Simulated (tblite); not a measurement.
**Geometry relaxation of C₃H₁₅BN₂Si (part 1 of 3)**

System: C₃H₁₅BN₂Si.
Method: GFN2-xTB geometry optimisation, gas phase (tblite 0.8.0).

It belongs to a series of runs on one base structure; here: C replaced by Si.

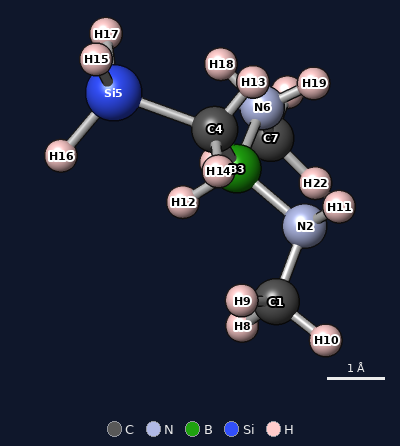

Figure 1. The structure as given in the input (ball-and-stick view, seen at a tilt; atoms are numbered from 1 in the order of the input).

**Key numbers**

```json
{"quantity": "outcome", "value": "converged"}
{"quantity": "total energy", "value": "−622.3785 eV"}
{"quantity": "hardware", "value": "1 CPU thread, shared host"}
{"quantity": "wall time", "value": "4 s"}
{"quantity": "peak memory", "value": "0.18 GiB"}
```

**The input**
```
{"job": {"kind": "relax", "xc": "GFN2-xTB", "basis": "xTB"}, "charge": 0, "multiplicity": 1}
C     -2.227200    -0.919700    -0.763100
N     -1.281100     0.185100    -0.906300
B     -0.094000     0.045500     0.117600
C      1.086500    -0.848700    -0.524300
Si     2.165400    -1.612800     0.825200
N      0.427900     1.462400     0.458600
C     -0.535600     2.237900     1.240500
H     -2.707400    -0.888800     0.245500
H     -1.741900    -1.905700    -0.923600
H     -3.041700    -0.797900    -1.516600
H     -0.901300     0.167600    -1.874000
H     -0.495200    -0.475700     1.121800
H      1.717400    -0.234400    -1.171800
H      0.664600    -1.686200    -1.118900
H      3.198400    -2.435500     0.190500
H      1.338300    -2.445900     1.714300
H      2.813700    -0.547900     1.608700
H      1.312200     1.375300     1.019300
H      0.644500     1.986300    -0.415700
H     -0.108400     3.237500     1.483700
H     -0.765800     1.731800     2.211500
H     -1.479700     2.389200     0.674300
```

The first line tells a small driver script what to run in tblite; the rest is the geometry in Å.

Run as:
```bash
OMP_NUM_THREADS=1 python <driver script> task.json out
```

**The program's output**
```
step      E/eV     max force
  0    -621.89410    2.113
  1    -622.06443    1.095
  2    -622.14014    0.480
  3    -622.16034    0.435
  4    -622.17754    0.301
  5    -622.18959    0.278
  6    -622.19841    0.190
  7    -622.20547    0.226
  8    -622.21188    0.179
  9    -622.21767    0.211
 10    -622.22304    0.196
 11    -622.22833    0.247
 12    -622.23353    0.223
 13    -622.23838    0.186
 14    -622.24299    0.180
 15    -622.24764    0.188
 16    -622.25226    0.199
 17    -622.25632    0.130
 18    -622.25948    0.117
 19    -622.26200    0.104
 20    -622.26422    0.136
 21    -622.26636    0.111
 22    -622.26879    0.112
 23    -622.27172    0.119
 24    -622.27496    0.135
 25    -622.27802    0.133
 26    -622.28069    0.123
 27    -622.28319    0.096
 28    -622.28565    0.104
 29    -622.28774    0.101
 30    -622.28937    0.101
 31    -622.29090    0.084
 32    -622.29270    0.112
 33    -622.29475    0.101
 34    -622.29674    0.097
 35    -622.29857    0.089
 36    -622.30049    0.092
 37    -622.30273    0.105
 38    -622.30508    0.099
 39    -622.30727    0.110
 40    -622.30956    0.114
 41    -622.31233    0.108
 42    -622.31526    0.138
 43    -622.31778    0.115
 44    -622.31957    0.111
 45    -622.32102    0.088
 46    -622.32270    0.081
 47    -622.32492    0.108
 48    -622.32610    0.092
 49    -622.32765    0.084
 50    -622.32934    0.081
 51    -622.33131    0.088
 52    -622.33293    0.084
 53    -622.33413    0.104
 54    -622.33534    0.082
 55    -622.33686    0.098
 56    -622.33947    0.102
 57    -622.34114    0.093
 58    -622.34292    0.091
 59    -622.34439    0.080
 60    -622.34600    0.086
 61    -622.34743    0.074
 62    -622.34871    0.101
 63    -622.35012    0.078
 64    -622.35195    0.067
 65    -622.35270    0.073
 66    -622.35425    0.071
 67    -622.35527    0.065
 68    -622.35634    0.074
 69    -622.35745    0.074
 70    -622.35881    0.092
 71    -622.36006    0.072
 72    -622.36096    0.057
 73    -622.36152    0.054
 74    -622.36194    0.045
 75    -622.36241    0.048
 76    -622.36292    0.043
 77    -622.36335    0.038
 78    -622.36370    0.037
 79    -622.36407    0.045
 80    -622.36457    0.053
 81    -622.36525    0.053
 82    -622.36601    0.062
 83    -622.36680    0.061
 84    -622.36760    0.050
 85    -622.36847    0.066
 86    -622.36936    0.069
 87    -622.37013    0.059
 88    -622.37083    0.063
 89    -622.37152    0.072
 90    -622.37238    0.076
 91    -622.37290    0.057
 92    -622.37333    0.041
 93    -622.37371    0.041
 94    -622.37410    0.050
 95    -622.37444    0.047
 96    -622.37471    0.031
 97    -622.37492    0.028
 98    -622.37515    0.030
 99    -622.37542    0.033
100    -622.37568    0.043
101    -622.37588    0.034
102    -622.37607    0.034
103    -622.37625    0.037
104    -622.37640    0.029
105    -622.37650    0.024
106    -622.37661    0.025
107    -622.37672    0.028
108    -622.37682    0.020
109    -622.37688    0.018
110    -622.37694    0.018
111    -622.37702    0.020
112    -622.37710    0.023
113    -622.37718    0.021
114    -622.37724    0.021
115    -622.37731    0.019
116    -622.37740    0.024
117    -622.37750    0.023
118    -622.37757    0.016
119    -622.37762    0.016
120    -622.37766    0.015
121    -622.37772    0.019
122    -622.37777    0.015
123    -622.37782    0.013
124    -622.37786    0.017
125    -622.37789    0.015
126    -622.37792    0.015
127    -622.37795    0.016
128    -622.37798    0.012
129    -622.37802    0.013
130    -622.37805    0.012
131    -622.37809    0.014
132    -622.37813    0.017
133    -622.37818    0.016
134    -622.37823    0.015
135    -622.37827    0.011
136    -622.37830    0.011
137    -622.37832    0.010
138    -622.37834    0.014
139    -622.37837    0.013
140    -622.37840    0.012
141    -622.37843    0.011
142    -622.37845    0.011
143    -622.37847    0.010
```

**Trajectory as extended XYZ (Å, eV, eV/Å), 22 of the 144 frames kept, from step=0 to step=143**
```
22
Properties=species:S:1:pos:R:3:forces:R:3 step=0 energy=-621.89410
C    -2.2272   -0.9197   -0.7631   -0.4950   0.3630  -0.3320
N    -1.2811    0.1851   -0.9063    0.5180  -0.1650   0.1780
B    -0.0940    0.0455    0.1176   -1.3820  -1.4560  -0.6600
C     1.0865   -0.8487   -0.5243    0.4980  -0.3220   0.1580
Si    2.1654   -1.6128    0.8252   -0.1930  -0.3080  -0.2280
N     0.4279    1.4624    0.4586    0.9890   1.3050   0.3570
C    -0.5356    2.2379    1.2405   -0.2840   0.7980   0.6530
H    -2.7074   -0.8888    0.2455    0.5600  -0.0420  -0.7380
H    -1.7419   -1.9057   -0.9236   -0.3420   0.2280   0.2000
H    -3.0417   -0.7979   -1.5166    0.4490  -0.1550   0.3870
H    -0.9013    0.1676   -1.8740   -0.4550   0.0040   0.7680
H    -0.4952   -0.4757    1.1218   -0.0840   0.3260   0.0630
H     1.7174   -0.2344   -1.1718   -0.0210  -0.1750  -0.3310
H     0.6646   -1.6862   -1.1189    0.3070   0.5830   0.1630
H     3.1984   -2.4355    0.1905    0.1380  -0.0460   0.1200
H     1.3383   -2.4459    1.7143    0.2140   0.0950  -0.0380
H     2.8137   -0.5479    1.6087    0.0660   0.0600   0.0890
H     1.3122    1.3753    1.0193   -0.8800  -0.0070  -0.7290
H     0.6445    1.9863   -0.4157   -0.1580  -0.5170   0.6890
H    -0.1084    3.2375    1.4837   -0.3120  -0.4550  -0.1170
H    -0.7658    1.7318    2.2115    0.1760   0.2460  -0.9730
H    -1.4797    2.3892    0.6743    0.6910  -0.3600   0.3200
22
Properties=species:S:1:pos:R:3:forces:R:3 step=7 energy=-622.20547
C    -2.2494   -0.9089   -0.7884   -0.0190   0.0000   0.0320
N    -1.2759    0.1605   -0.8754    0.0110  -0.0420   0.0020
B    -0.1421   -0.0242    0.1093   -0.0810   0.0530  -0.0430
C     1.1211   -0.8478   -0.5131    0.0140  -0.0440  -0.0030
Si    2.1891   -1.6352    0.8175    0.0240  -0.0370  -0.0520
N     0.4197    1.4906    0.4710    0.0510   0.1870   0.0610
C    -0.5235    2.2854    1.2544   -0.0660  -0.0390   0.0000
H    -2.6772   -0.8822    0.2124   -0.1520  -0.0140  -0.0270
H    -1.7938   -1.9046   -0.9162   -0.1040  -0.0270  -0.0800
H    -3.0408   -0.7893   -1.5326    0.0210   0.0470   0.0450
H    -0.9423    0.1979   -1.8346   -0.0130   0.1040   0.0180
H    -0.5405   -0.4492    1.1507    0.0170  -0.0080  -0.0260
H     1.7183   -0.2522   -1.2128    0.0030   0.0630   0.0900
H     0.7115   -1.6541   -1.1271    0.0230  -0.0630   0.0120
H     3.2415   -2.4585    0.2157    0.0940  -0.0390   0.0760
H     1.3705   -2.4476    1.7218    0.1050  -0.0110  -0.0140
H     2.8186   -0.5609    1.6129    0.0740   0.0020   0.0400
H     1.2862    1.3545    0.9838    0.0340  -0.0590  -0.0080
H     0.6337    1.9664   -0.4007   -0.0270  -0.0500  -0.0600
H    -0.1380    3.2821    1.5045   -0.0650  -0.1970  -0.0890
H    -0.7531    1.7356    2.1653    0.0390   0.0980   0.0220
H    -1.4438    2.3609    0.6786    0.0200   0.0750   0.0070
22
Properties=species:S:1:pos:R:3:forces:R:3 step=14 energy=-622.24299
C    -2.2822   -0.9038   -0.7981   -0.1240   0.0080  -0.0330
N    -1.2859    0.1429   -0.8529   -0.0110   0.0130  -0.0080
B    -0.1502   -0.0442    0.1096    0.0150   0.0870   0.0980
C     1.1351   -0.8568   -0.4983    0.0770  -0.0500   0.0110
Si    2.2404   -1.6447    0.8085   -0.0090  -0.0290   0.0410
N     0.4159    1.4886    0.4638   -0.0140   0.0400   0.0230
C    -0.5281    2.2858    1.2452   -0.0030   0.0280   0.0040
H    -2.7471   -0.8898    0.1862   -0.0030   0.0110   0.0650
H    -1.8785   -1.9172   -0.9529    0.0480   0.0100  -0.0320
H    -3.0584   -0.7405   -1.5433   -0.0940   0.0840  -0.1160
H    -0.9805    0.2669   -1.8122   -0.0240  -0.0360  -0.0380
H    -0.5505   -0.4431    1.1514    0.0040  -0.1420   0.1110
H     1.7207   -0.2273   -1.1774    0.0210   0.0000   0.0010
H     0.7494   -1.6661   -1.1248    0.0180   0.0000  -0.0080
H     3.3204   -2.4864    0.2733   -0.0030   0.0660  -0.0350
H     1.4483   -2.4673    1.7219    0.0030  -0.0450   0.0220
H     2.8638   -0.5817    1.6224    0.0730   0.0600   0.0070
H     1.2884    1.3345    0.9642   -0.0600   0.0490  -0.0080
H     0.6189    1.9468   -0.4208   -0.0150  -0.0210   0.0290
H    -0.1565    3.2865    1.4828    0.0870  -0.0580  -0.0890
H    -0.7441    1.7644    2.1764   -0.0080  -0.0030  -0.0820
H    -1.4498    2.3718    0.6721    0.0190  -0.0720   0.0380
22
Properties=species:S:1:pos:R:3:forces:R:3 step=20 energy=-622.26422
C    -2.3291   -0.8858   -0.8160    0.0140   0.0160   0.0100
N    -1.3001    0.1325   -0.8347    0.0190   0.0460   0.0280
B    -0.1597   -0.0634    0.1277    0.0660  -0.0540   0.0020
C     1.1506   -0.8634   -0.4757    0.0020  -0.0060   0.0160
Si    2.2747   -1.6474    0.8262   -0.0220   0.0370  -0.0060
N     0.4042    1.4778    0.4603    0.0000  -0.1320  -0.0320
C    -0.5310    2.2860    1.2326    0.0150  -0.0130  -0.0080
H    -2.7971   -0.8922    0.1685   -0.0160   0.0220   0.0000
H    -1.9343   -1.8985   -0.9950   -0.0480  -0.0270  -0.0550
H    -3.0923   -0.6781   -1.5701    0.0070   0.0330   0.0340
H    -1.0120    0.2873   -1.7953    0.0670  -0.0350   0.0280
H    -0.5399   -0.4871    1.1748   -0.0270   0.0130  -0.0370
H     1.7331   -0.2155   -1.1425    0.0000  -0.0310   0.0130
H     0.7818   -1.6696   -1.1180    0.0330   0.0150   0.0310
H     3.3701   -2.4719    0.2906   -0.0350   0.0650  -0.0620
H     1.5020   -2.4996    1.7328    0.0240   0.0270   0.0160
H     2.9203   -0.5776    1.6243   -0.0290  -0.0080  -0.0120
H     1.2792    1.3447    0.9596   -0.0040  -0.0120   0.0020
H     0.6018    1.9264   -0.4304   -0.0230  -0.0570   0.0020
H    -0.1294    3.2796    1.4327   -0.0550   0.0740   0.0240
H    -0.7424    1.7789    2.1697    0.0240   0.0100   0.0430
H    -1.4609    2.3561    0.6749   -0.0120   0.0160  -0.0370
22
Properties=species:S:1:pos:R:3:forces:R:3 step=27 energy=-622.28319
C    -2.3666   -0.8543   -0.8301    0.0160   0.0300  -0.0220
N    -1.2951    0.1205   -0.8101    0.0310  -0.0540  -0.0540
B    -0.1586   -0.1013    0.1522   -0.0600  -0.0610  -0.0170
C     1.1666   -0.8741   -0.4505   -0.0840   0.0300  -0.0010
Si    2.3001   -1.6345    0.8484    0.0290   0.0360  -0.0270
N     0.3909    1.4407    0.4694    0.0550  -0.0150  -0.0210
C    -0.5328    2.2804    1.2189   -0.0140   0.0030   0.0110
H    -2.8413   -0.8803    0.1522    0.0630  -0.0120  -0.0270
H    -2.0237   -1.8756   -1.0693   -0.0380   0.0350   0.0360
H    -3.1206   -0.5760   -1.5718    0.0090   0.0440   0.0310
H    -0.9803    0.2743   -1.7619    0.0090  -0.0140  -0.0410
H    -0.5507   -0.5381    1.1866    0.0050   0.0120   0.0270
H     1.7517   -0.2173   -1.1064   -0.0460   0.0020  -0.0020
H     0.8281   -1.6866   -1.0989   -0.0220  -0.0060   0.0060
H     3.3895   -2.4034    0.2412    0.0700  -0.0580  -0.0320
H     1.5683   -2.5087    1.7631    0.0150   0.0030   0.0320
H     2.9522   -0.5607    1.6279   -0.0270   0.0350   0.0470
H     1.2739    1.3353    0.9575    0.0640  -0.0290   0.0400
H     0.5689    1.8468   -0.4434    0.0200   0.0220  -0.0380
H    -0.1425    3.2851    1.3819    0.0460   0.0570  -0.0060
H    -0.7249    1.8094    2.1774   -0.0630  -0.0090   0.0650
H    -1.4634    2.3378    0.6629   -0.0770  -0.0530  -0.0060
22
Properties=species:S:1:pos:R:3:forces:R:3 step=34 energy=-622.29674
C    -2.3865   -0.8221   -0.8472   -0.0070   0.0150  -0.0020
N    -1.2726    0.1006   -0.8235   -0.0070  -0.0670   0.0020
B    -0.1668   -0.1373    0.1673   -0.0340   0.0730  -0.0130
C     1.1616   -0.8894   -0.4278    0.0100   0.0020  -0.0460
Si    2.3361   -1.6191    0.8497    0.0230  -0.0050   0.0280
N     0.3930    1.4140    0.4818   -0.0500   0.0440   0.0410
C    -0.5360    2.2707    1.2127   -0.0220  -0.0030   0.0170
H    -2.8348   -0.8615    0.1460    0.0270   0.0260  -0.0070
H    -2.1052   -1.8547   -1.1211   -0.0090   0.0790  -0.0120
H    -3.1426   -0.4772   -1.5583   -0.0120  -0.0100   0.0170
H    -0.9431    0.2421   -1.7737    0.0090  -0.0470   0.0420
H    -0.5652   -0.5658    1.2039   -0.0260   0.0220  -0.0550
H     1.7195   -0.2173   -1.0890    0.0240   0.0370  -0.0440
H     0.8385   -1.7027   -1.0800   -0.0420  -0.0870   0.0080
H     3.4213   -2.3691    0.2000    0.0220   0.0220   0.0590
H     1.6391   -2.4977    1.7883    0.0220  -0.0360   0.0000
H     2.9493   -0.5330    1.6490    0.0180   0.0000  -0.0400
H     1.2809    1.3171    0.9676   -0.0380  -0.0060   0.0130
H     0.5625    1.8016   -0.4425    0.0260   0.0090   0.0520
H    -0.1495    3.2857    1.3373   -0.0270  -0.0320  -0.0290
H    -0.7338    1.8411    2.1919    0.0590  -0.0330  -0.0030
H    -1.4761    2.2934    0.6649    0.0350  -0.0040  -0.0290
22
Properties=species:S:1:pos:R:3:forces:R:3 step=41 energy=-622.31233
C    -2.4251   -0.7620   -0.8669    0.0070   0.0170   0.0180
N    -1.2462    0.0698   -0.8473    0.0160   0.0630  -0.0330
B    -0.1780   -0.1727    0.1732   -0.0320   0.0630   0.0050
C     1.1594   -0.9117   -0.4123    0.0380  -0.0540   0.0450
Si    2.3812   -1.5940    0.8513    0.0750  -0.0180   0.0670
N     0.3853    1.3799    0.5069    0.0070   0.0760   0.0160
C    -0.5517    2.2514    1.2080    0.0210  -0.0170  -0.0330
H    -2.8218   -0.8162    0.1451   -0.0500  -0.0220   0.0040
H    -2.2317   -1.7896   -1.2115   -0.0010  -0.0520   0.0280
H    -3.1867   -0.3341   -1.5251   -0.0230   0.0600   0.0080
H    -0.8850    0.1573   -1.7900   -0.0170   0.0030  -0.0490
H    -0.6094   -0.5908    1.1972    0.0170  -0.0360   0.0030
H     1.6776   -0.2301   -1.0988    0.0330  -0.0990  -0.0230
H     0.8369   -1.7536   -1.0291    0.0090  -0.0210  -0.0360
H     3.4987   -2.3046    0.2049   -0.0310   0.0610   0.0330
H     1.7650   -2.5118    1.8145   -0.0130   0.0270  -0.0580
H     2.9683   -0.4862    1.6441   -0.0050   0.0040  -0.0550
H     1.2614    1.2824    1.0131   -0.0190  -0.0200  -0.0010
H     0.5767    1.7674   -0.4122    0.0480  -0.0170  -0.0030
H    -0.1817    3.2802    1.2616   -0.0690  -0.0680   0.0480
H    -0.7121    1.8645    2.2137   -0.0400   0.0520  -0.0860
H    -1.4916    2.2239    0.6566    0.0280  -0.0020   0.1010
22
Properties=species:S:1:pos:R:3:forces:R:3 step=48 energy=-622.32610
C    -2.4543   -0.7035   -0.8815   -0.0180   0.0190   0.0320
N    -1.2261    0.0563   -0.8775    0.0170  -0.0120  -0.0010
B    -0.1842   -0.1910    0.1675    0.0370  -0.0820  -0.0200
C     1.1595   -0.9484   -0.3935    0.0330  -0.0130  -0.0220
Si    2.4239   -1.5694    0.8639   -0.0200   0.0020  -0.0290
N     0.3857    1.3594    0.5247    0.0170   0.0110   0.0000
C    -0.5660    2.2333    1.2014   -0.0080  -0.0130   0.0020
H    -2.8217   -0.7788    0.1387   -0.0210   0.0080   0.0790
H    -2.3388   -1.7293   -1.2670   -0.0040   0.0220  -0.0080
H    -3.2190   -0.1999   -1.4827    0.0360   0.0090  -0.0490
H    -0.8500    0.0838   -1.8178   -0.0380   0.0460  -0.0380
H    -0.6345   -0.6181    1.1798    0.0110   0.0040   0.0180
H     1.6674   -0.2966   -1.1155    0.0280  -0.0180  -0.0110
H     0.8385   -1.8112   -0.9844   -0.0010  -0.0250   0.0510
H     3.5679   -2.2268    0.2132   -0.0060   0.0220   0.0000
H     1.8508   -2.5181    1.8212   -0.0040   0.0480  -0.0040
H     2.9860   -0.4263    1.6216   -0.0310   0.0030   0.0050
H     1.2431    1.2452    1.0579   -0.0100  -0.0020   0.0120
H     0.6191    1.7370   -0.3888   -0.0150   0.0260   0.0130
H    -0.2313    3.2735    1.2222    0.0010  -0.0290   0.0010
H    -0.7123    1.8859    2.2215   -0.0120  -0.0250  -0.0170
H    -1.5141    2.1624    0.6722    0.0070   0.0010  -0.0130
22
Properties=species:S:1:pos:R:3:forces:R:3 step=54 energy=-622.33534
C    -2.4780   -0.6515   -0.8784   -0.0040  -0.0060  -0.0440
N    -1.2049    0.0285   -0.8946   -0.0200   0.0290  -0.0020
B    -0.1757   -0.2272    0.1509    0.0350   0.0200   0.0020
C     1.1730   -0.9859   -0.3918   -0.0240   0.0190  -0.0090
Si    2.4590   -1.5441    0.8676   -0.0610   0.0040  -0.0230
N     0.3886    1.3413    0.5387    0.0080  -0.0520  -0.0240
C    -0.5819    2.2077    1.1971   -0.0040  -0.0090   0.0020
H    -2.8236   -0.7304    0.1523   -0.0190   0.0180  -0.0750
H    -2.4295   -1.6685   -1.3019   -0.0220  -0.0080   0.0790
H    -3.2175   -0.0926   -1.4657    0.0060   0.0180   0.0690
H    -0.8592    0.0583   -1.8466    0.0420   0.0230   0.0470
H    -0.6352   -0.6405    1.1666    0.0240  -0.0330  -0.0320
H     1.6774   -0.3675   -1.1448   -0.0610  -0.0230  -0.0410
H     0.8430   -1.8805   -0.9285    0.0380   0.0220  -0.0090
H     3.6217   -2.1561    0.2108    0.0200  -0.0150   0.0180
H     1.9022   -2.4923    1.8310    0.0240  -0.0010   0.0330
H     2.9741   -0.3737    1.6096    0.0130   0.0420   0.0460
H     1.2283    1.2183    1.0961    0.0110   0.0020   0.0100
H     0.6488    1.7285   -0.3625   -0.0120   0.0100  -0.0160
H    -0.2680    3.2536    1.1985    0.0210   0.0050   0.0130
H    -0.7250    1.8797    2.2236   -0.0140  -0.0440  -0.0070
H    -1.5282    2.1143    0.6690   -0.0010  -0.0200  -0.0380
22
Properties=species:S:1:pos:R:3:forces:R:3 step=61 energy=-622.34743
C    -2.5114   -0.5470   -0.8785   -0.0050   0.0270  -0.0010
N    -1.1739   -0.0050   -0.9223   -0.0480  -0.0180   0.0170
B    -0.1582   -0.2818    0.1211   -0.0630   0.0060   0.0090
C     1.1870   -1.0463   -0.4041   -0.0080  -0.0010   0.0180
Si    2.5051   -1.4775    0.8722    0.0360   0.0200   0.0310
N     0.3959    1.2957    0.5581    0.0180  -0.0430  -0.0160
C    -0.6113    2.1453    1.1831    0.0120  -0.0290  -0.0180
H    -2.8338   -0.6229    0.1590    0.0330   0.0300   0.0010
H    -2.6000   -1.5521   -1.3246    0.0480   0.0530   0.0170
H    -3.2104    0.1122   -1.4086    0.0100  -0.0080  -0.0140
H    -0.8379    0.0194   -1.8763   -0.0090  -0.0180   0.0220
H    -0.6233   -0.7104    1.1263   -0.0040  -0.0200   0.0180
H     1.6465   -0.5033   -1.2364    0.0050   0.0570   0.0030
H     0.8647   -1.9963   -0.8383   -0.0270  -0.0100  -0.0290
H     3.7099   -2.0276    0.2306   -0.0180   0.0090   0.0440
H     2.0187   -2.4356    1.8688    0.0260   0.0310  -0.0220
H     2.9450   -0.2649    1.6091   -0.0070  -0.0180  -0.0280
H     1.2045    1.1690    1.1571    0.0550  -0.0220   0.0120
H     0.7007    1.7080   -0.3167   -0.0070  -0.0360  -0.0640
H    -0.3226    3.1986    1.1682   -0.0200  -0.0020   0.0320
H    -0.7627    1.8311    2.2126   -0.0310  -0.0300  -0.0080
H    -1.5428    2.0107    0.6368    0.0020   0.0220  -0.0230
```

Hardware: one thread of Intel Xeon at 2.5 GHz. The machine was shared with other jobs.
